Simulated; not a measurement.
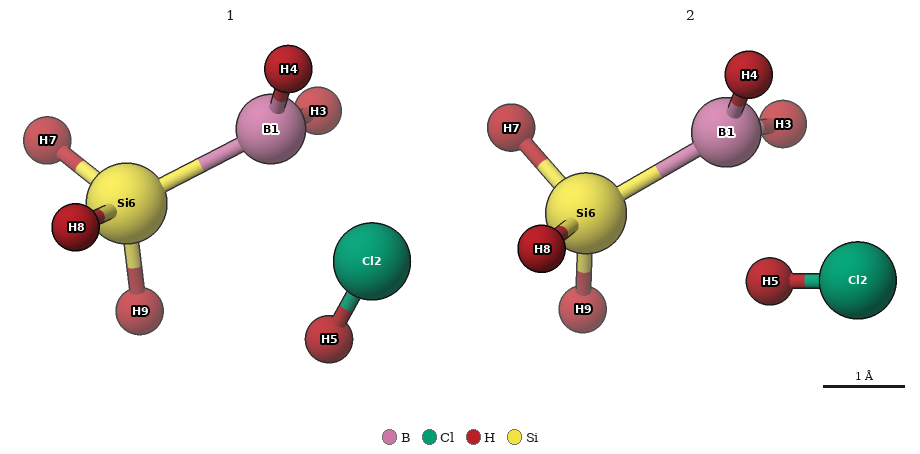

Two geometries of BSiH6Cl (started from a transition state, displaced along its imaginary mode), drawn at one scale. One is the start of a relaxation, the other its converged end. A ball-and-stick model, seen at a tilt.

These are results of an electronic-structure code, RKS PBE0-D4/def2-TZVP, not measurements. Settings: force threshold 0.005 eV/Å; at most 200 steps.

Which geometry has the lower energy?

Answer. Structure 1 is the relaxed one. Over 12 accepted moves (13 points after the start) the energy falls by 80.0 kJ/mol. The largest force component goes from 6.6 to 0.0029 eV/Å. The line search rejected the trial step at point 6 of the run, counted from 0. H5 moves most after the best rigid fit: 0.85 Å. By element the largest moves are H 0.85 Å, Cl 0.40 Å, B 0.14 Å, Si 0.13 Å. Near-neighbour distances that change, for instance: B1–Cl2 2.610 → 2.185 Å, Cl2–Si6 3.590 → 3.232 Å, Cl2–H5 1.136 → 1.287 Å, Si6–H7 1.511 → 1.491 Å. Among the angles between lasting bonds that change: B1–Si6–H7 100.9° → 112.1°, B1–Si6–H9 115.8° → 109.7°, H3–B1–Si6 121.6° → 117.7°. Cost: 20 s on 2 threads of Intel Xeon 6975P-C, on a shared host.
